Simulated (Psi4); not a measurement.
# Geometry relaxation of B2O2 (charge +1) (part 1 of 4)

System: B2O2 (diboron dioxide), charge +1, multiplicity 2.
Method: B3LYP/6-31G, UKS, dispersion D4 (Psi4 1.11).

The geometry was optimised with B3LYP/6-31G.

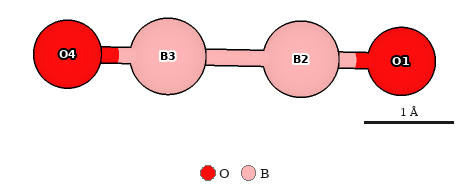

*The starting structure (ball-and-stick view, seen at a tilt; atoms are numbered from 1 in the order of the input).*

## The input (b2o2.dat)
```
memory 1600 mb

molecule {
  1 2
  O     -0.000152     0.000017     2.026761
  B     -0.000152     0.000017     0.807718
  B      0.000018    -0.000012    -0.807700
  O      0.000282    -0.000077    -2.026742
  symmetry c1
}

set globals {
  reference uks
}

E, wfn = optimize('b3lyp-d4/6-31G', return_wfn=True)
```

Run on 1 thread of Intel Xeon @ 2.60GHz (Ice Lake), 24 GiB of memory available, shared host.

Launched with:
```bash
psi4 b2o2.dat b2o2.out -n 1
```

## What the program printed
```
Psi4 1.11 release

gradient() will perform analytic gradient computation.

   => Loading Basis Set <=

    Name: 6-31G
    Role: ORBITAL
    Keyword: BASIS

   => B3LYP-D4(BJ,EEQ)ATM: Empirical Dispersion <=

        a1 =       0.408680
        a2 =       4.538071
       alp =      16.000000
        s6 =       1.000000
        s8 =       2.029294
        s9 =       1.000000
        ga =       3.000000
        gc =       2.000000
        wf =       6.000000

         ---------------------------------------------------------
                                   SCF
                              UKS Reference
                        1 Threads,   1525 MiB Core
         ---------------------------------------------------------

  ==> Geometry <==

    Molecular point group: c1
    Full point group: C1

    Geometry (in Angstrom), charge = 1, multiplicity = 2:

       Center              X                  Y                   Z               Mass
    ------------   -----------------  -----------------  -----------------  -----------------
         O           -0.000163185140     0.000033750129     2.026751703844    15.994914619570
         B           -0.000163185140     0.000033750129     0.807708703844    11.009305360000
         B            0.000006814860     0.000004750129    -0.807709296156    11.009305360000
         O            0.000270814860    -0.000060249871    -2.026751296156    15.994914619570

  Running in c1 symmetry.

  Rotational constants: A = 69828103.30429  B =      0.11565  C =      0.11565 [cm^-1]
  Rotational constants: A = 2093393872707.07397  B =   3466.95883  C =   3466.95882 [MHz]
  Nuclear repulsion =   66.207490090805393

  Charge       = 1
  Multiplicity = 2
  Electrons    = 25
  Nalpha       = 13
  Nbeta        = 12

  ==> Algorithm <==

  SCF Algorithm Type is DF.
  DIIS enabled.
  MOM disabled.
  Fractional occupation disabled.
  Guess Type is SAD.
  Energy threshold   = 1.00e-08
  Density threshold  = 1.00e-08
  Integral threshold = 1.00e-12

  ==> Primary Basis <==

  Basis Set: 6-31G
    Blend: 6-31G
    Number of shells: 20
    Number of basis functions: 36
    Number of Cartesian functions: 36
    Spherical Harmonics?: false
    Max angular momentum: 1

  ==> DFT Potential <==

   => LibXC <=

    Version 7.1.2

   => Composite Functional: B3LYP-D4BJEEQATM <=

    B3LYP-d4bjeeqatm Hyb-GGA Exchange-Correlation Functional

    Deriv               =              1
    GGA                 =           TRUE
    Meta                =          FALSE

    Exchange Hybrid     =           TRUE
    MP2 Hybrid          =          FALSE

   => Exchange Functionals <=

    0.0800   Slater exchange
    0.7200         Becke 88

   => Exact (HF) Exchange <=

    0.2000               HF

   => Correlation Functionals <=

    0.1900   Vosko, Wilk & Nusair (VWN5_RPA)
    0.8100   Lee, Yang & Parr

   => LibXC Density Thresholds  <==

    XC_HYB_GGA_XC_B3LYP:  1.00E-15

   => Molecular Quadrature <=

    Radial Scheme          =       TREUTLER
    Pruning Scheme         =           NONE
    Nuclear Scheme         =       TREUTLER

    Blocking Scheme        =         OCTREE
    BS radius alpha        =              1
    Pruning alpha          =              1
    Radial Points          =             75
    Spherical Points       =            302
    Total Points           =          84952
    Total Blocks           =            699
    Max Points             =            255
    Max Functions          =             35
    Weights Tolerance      =       1.00E-15

   => Loading Basis Set <=

    Name: (6-31G AUX)
    Role: JKFIT
    Keyword: DF_BASIS_SCF

  ==> Integral Setup <==

  DFHelper Memory: AOs need 0.004 GiB; user supplied 1.042 GiB.
  SCF_SUBTYPE=INCORE selected. In-core MEM_DF algorithm will be used.
  Using in-core AOs.

  ==> MemDFJK: Density-Fitted J/K Matrices <==

    J tasked:                   Yes
    K tasked:                   Yes
    wK tasked:                   No
    Memory [MiB]:              1067
    Algorithm:                 Core
    Schwarz Cutoff:           1E-12
    Mask sparsity (%):       3.7037
    Fitting Condition:        1E-10

   => Auxiliary Basis Set <=

  Basis Set: (6-31G AUX)
    Blend: CC-PVDZ-JKFIT
    Number of shells: 96
    Number of basis functions: 324
    Number of Cartesian functions: 324
    Spherical Harmonics?: false
    Max angular momentum: 3

  Cached 100.0% of DFT collocation blocks in 0.075 [GiB].

  Minimum eigenvalue in the overlap matrix is 3.6893970050E-03.
  Reciprocal condition number of the overlap matrix is 9.9988162596E-04.
    Using symmetric orthogonalization.

  ==> Pre-Iterations <==

  SCF Guess: Superposition of Atomic Densities via on-the-fly atomic UHF (no occupation information).

   -------------------------
    Irrep   Nso     Nmo
   -------------------------
     A         36      36
   -------------------------
    Total      36      36
   -------------------------

  ==> Iterations <==

                           Total Energy        Delta E     RMS |[F,P]|

   @DF-UKS iter SAD:  -199.30310191464042   -1.99303e+02   0.00000e+00
   @DF-UKS iter   1:  -199.54869030891527   -2.45588e-01   1.59433e-02 DIIS/ADIIS
   @DF-UKS iter   2:  -198.62154842654473    9.27142e-01   4.37790e-02 DIIS/ADIIS
   @DF-UKS iter   3:  -199.67848893943241   -1.05694e+00   5.53074e-03 DIIS/ADIIS
   @DF-UKS iter   4:  -199.69379572035962   -1.53068e-02   4.11151e-04 DIIS/ADIIS
   @DF-UKS iter   5:  -199.69407133076362   -2.75610e-04   1.06887e-04 DIIS/ADIIS
   @DF-UKS iter   6:  -199.69408864432560   -1.73136e-05   2.14424e-04 DIIS/ADIIS
   @DF-UKS iter   7:  -199.69411708143747   -2.84371e-05   7.95721e-05 DIIS
   @DF-UKS iter   8:  -199.69412229640898   -5.21497e-06   6.81268e-06 DIIS
   @DF-UKS iter   9:  -199.69412241631539   -1.19906e-07   1.21452e-06 DIIS
   @DF-UKS iter  10:  -199.69412241845322   -2.13782e-09   3.02984e-07 DIIS
   @DF-UKS iter  11:  -199.69412241852245   -6.92353e-11   1.60749e-07 DIIS
   @DF-UKS iter  12:  -199.69412241854837   -2.59206e-11   8.21980e-09 DIIS
  Energy and wave function converged.

  ==> Post-Iterations <==

   Electrons on quadrature grid:
      Nalpha   =   12.9999994854 ; deviation = -5.146e-07
      Nbeta    =   11.9999998773 ; deviation = -1.227e-07
      Ntotal   =   24.9999993627 ; deviation = -6.373e-07

   @Spin Contamination Metric:   4.233480875E-02
   @S^2 Expected:                7.500000000E-01
   @S^2 Observed:                7.923348088E-01
   @S   Expected:                5.000000000E-01
   @S   Observed:                5.000000000E-01

    Orbital Energies [Eh]
    ---------------------

    Alpha Occupied:

       1A    -19.535670     2A    -19.535664     3A     -7.152353
       4A     -7.151812     5A     -1.378219     6A     -1.376743
       7A     -0.818835     8A     -0.754508     9A     -0.741372
      10A     -0.741245    11A     -0.727461    12A     -0.710550
      13A     -0.692682

    Alpha Virtual:

      14A     -0.378510    15A     -0.366785    16A     -0.213018
      17A     -0.177246    18A     -0.166238    19A     -0.084076
      20A      0.085089    21A      0.120712    22A      0.124084
      23A      0.201479    24A      0.206569    25A      0.223607
      26A      0.465744    27A      0.549137    28A      0.586833
      29A      0.638625    30A      0.662387    31A      0.666401
      32A      0.791981    33A      0.813888    34A      0.879761
      35A      1.546124    36A      1.552901

    Beta Occupied:

       1A    -19.521397     2A    -19.521391     3A     -7.153184
       4A     -7.152617     5A     -1.339932     6A     -1.338746
       7A     -0.821619     8A     -0.735800     9A     -0.724738
      10A     -0.697027    11A     -0.675565    12A     -0.653605

    Beta Virtual:

      13A     -0.592670    14A     -0.363661    15A     -0.350681
      16A     -0.211215    17A     -0.164986    18A     -0.155751
      19A     -0.080526    20A      0.088847    21A      0.119718
      22A      0.122227    23A      0.205009    24A      0.205723
      25A      0.225306    26A      0.473108    27A      0.552441
      28A      0.591241    29A      0.672894    30A      0.674244
      31A      0.686342    32A      0.823398    33A      0.834731
      34A      0.886972    35A      1.564646    36A      1.572184

    Final Occupation by Irrep:
              A
    DOCC [    12 ]
    SOCC [     1 ]
    NA   [    13 ]
    NB   [    12 ]

  @DF-UKS Final Energy:  -199.69412241854837

   => Energetics <=

    Nuclear Repulsion Energy =             66.2074900908053934
    One-Electron Energy =                -395.6622974515949522
    Two-Electron Energy =                 149.8894517140419964
    DFT Exchange-Correlation Energy =     -20.1258165597038534
    Empirical Dispersion Energy =          -0.0029502120969405
    VV10 Nonlocal Energy =                  0.0000000000000000
    Total Energy =                       -199.6941224185483748

  UHF NO Occupations:
  HONO-2 :   11  A 1.9990965
  HONO-1 :   12  A 1.9800530
  HONO-0 :   13  A 1.0000000
  LUNO+0 :   14  A 0.0199470
  LUNO+1 :   15  A 0.0009035
  LUNO+2 :   16  A 0.0003013
  LUNO+3 :   17  A 0.0000746

Computation Completed

Properties will be evaluated at   0.000000,   0.000000,   0.000000 [a0]

Properties computed using the SCF density matrix

 Multipole Moments:

 ------------------------------------------------------------------------------------
     Multipole            Electronic (a.u.)      Nuclear  (a.u.)        Total (a.u.)
 ------------------------------------------------------------------------------------

 L = 1.  Multiply by 2.5417464519 to convert [e a0] to [Debye]
 Dipole X            :         -0.0003933            0.0001496           -0.0002437
 Dipole Y            :          0.0000984           -0.0000368            0.0000616
 Dipole Z            :          0.0000044            0.0000006            0.0000049
 Magnitude           :                                                    0.0002514

 ------------------------------------------------------------------------------------

	total time  =          5 seconds =       0.08 minutes

         ------------------------------------------------------------
                                   SCF GRAD
         ------------------------------------------------------------

  ==> Geometry <==

    Molecular point group: c1
    Full point group: C1

    Geometry (in Angstrom), charge = 1, multiplicity = 2:

       Center              X                  Y                   Z               Mass
    ------------   -----------------  -----------------  -----------------  -----------------
         O           -0.000163185140     0.000033750129     2.026751703844    15.994914619570
         B           -0.000163185140     0.000033750129     0.807708703844    11.009305360000
         B            0.000006814860     0.000004750129    -0.807709296156    11.009305360000
         O            0.000270814860    -0.000060249871    -2.026751296156    15.994914619570

  Nuclear repulsion =   66.207490090805393

  ==> Basis Set <==

  Basis Set: 6-31G
    Blend: 6-31G
    Number of shells: 20
    Number of basis functions: 36
    Number of Cartesian functions: 36
    Spherical Harmonics?: false
    Max angular momentum: 1

  ==> DFJKGrad: Density-Fitted SCF Gradients <==

    Gradient:                    1
    J tasked:                  Yes
    K tasked:                  Yes
    wK tasked:                  No
    Integrals threads:           1
    Memory [MiB]:             1144
    Schwarz Cutoff:          1E-12
    Fitting Condition:       1E-10

   => Auxiliary Basis Set <=

  Basis Set: (6-31G AUX)
    Blend: CC-PVDZ-JKFIT
    Number of shells: 96
    Number of basis functions: 324
    Number of Cartesian functions: 324
    Spherical Harmonics?: false
    Max angular momentum: 3

   => Molecular Quadrature <=

    Radial Scheme          =       TREUTLER
    Pruning Scheme         =           NONE
    Nuclear Scheme         =       TREUTLER

    Blocking Scheme        =         OCTREE
    BS radius alpha        =              1
    Pruning alpha          =              1
    Radial Points          =             75
    Spherical Points       =            302
    Total Points           =          84952
    Total Blocks           =            699
    Max Points             =            255
    Max Functions          =             35
    Weights Tolerance      =       1.00E-15

  -Total Gradient:
     Atom            X                  Y                   Z
    ------   -----------------  -----------------  -----------------
       1        0.000002040144    -0.000000239980    -0.064015313271
       2       -0.000002170440    -0.000000099825     0.065245543816
       3        0.000011799023    -0.000002320293    -0.065246630513
       4       -0.000011763777     0.000002684006     0.064016399805

	total time  =          0 seconds =       0.00 minutes

    			-----------------------------------------

    			 OPTKING 3.0: for geometry optimizations

    			        with contributions from

    			-----------------------------------------

	                            ===> Fragment 1 <==

	 Z (Atomic Numbers)          Masses                          Geom
	       8.000000            15.994915         -0.00030838  0.00006378  3.83000564
	       5.000000            11.009305         -0.00030838  0.00006378  1.52634824
	       5.000000            11.009305          0.00001288  0.00000898 -1.52634936
	       8.000000            15.994915          0.00051177 -0.00011386 -3.83000487

	 - Coordinate -           - BOHR/RAD -       - ANG/DEG -
	 R(1,2)           =         2.303657           1.219043
	 R(2,3)           =         3.052698           1.615418
	 R(3,4)           =         2.303656           1.219042
	 L(1,2,3)         =         3.141486         179.993883
	 l(1,2,3)         =         3.141593         180.000000
	 L(2,3,4)         =         3.141476         179.993307
	 l(2,3,4)         =         3.141593         180.000000

	        --- Internal Coordinate Step in ANG or DEG, aJ/ANG or AJ/DEG ---
	-------------------------------------------------------------------------------
	           Coordinate      Previous         Force          Change          New
	           ----------      --------        ------          ------        ------
	               R(1,2)       1.21904        0.52740        0.03505       1.25409
	               R(2,3)       1.61542       -0.01014       -0.00276       1.61266
	               R(3,4)       1.21904        0.52741        0.03505       1.25409
	             L(1,2,3)     179.99388        0.00000        0.00106     179.99494
	             l(1,2,3)     180.00000        0.00000        0.00005     180.00005
	             L(2,3,4)     179.99331        0.00000        0.00115     179.99445
	             l(2,3,4)     180.00000       -0.00000       -0.00003     179.99997
	-------------------------------------------------------------------------------

	                                 ==> Convergence Check <==

	Measures of convergence in internal coordinates in au.

	Criteria marked as inactive (o), active & met (*), and active & unmet ( ).

	----------------------------------------------------------------------------------------------~
	   Step    Total Energy     Delta E     Max Force     RMS Force      Max Disp      RMS Disp   ~
	----------------------------------------------------------------------------------------------~
	  Convergence Criteria     1.00e-06 *    3.00e-04 *             o    1.20e-03 *             o~
	----------------------------------------------------------------------------------------------~
	     1    -199.69412242   -2.00e+02      6.40e-02      3.42e-02 o    6.62e-02      3.55e-02 o  ~
	----------------------------------------------------------------------------------------------

Next Geometry in Ang
	Fragment 1 (Ang)

	    O  -0.0001765532   0.0000364518   2.0604200860
	    B  -0.0001533368   0.0000323388   0.8063300635
	    B   0.0000165726   0.0000016119  -0.8063304341
	    O   0.0002645769  -0.0000584020  -2.0604199000

    Structure for next step:
    Molecular point group: c1
    Full point group: C1

    Geometry (in Angstrom), charge = 1, multiplicity = 2:

    O           -0.000139612027     0.000004996765     2.060420109489
    B           -0.000139612027     0.000004996765     0.806330086695
    B            0.000002733039     0.000004380356    -0.806330413820
    O            0.000233825883    -0.000011451040    -2.060419884329

gradient() will perform analytic gradient computation.

  ==> Geometry <==

    Molecular point group: c1
    Full point group: C1

    Geometry (in Angstrom), charge = 1, multiplicity = 2:
```

Cost: the Psi4 run behind this (4 atoms in its input) took 14 s of wall time on one thread of Intel Xeon at 2.6 GHz (Ice Lake). The machine was shared, so the time is rough.
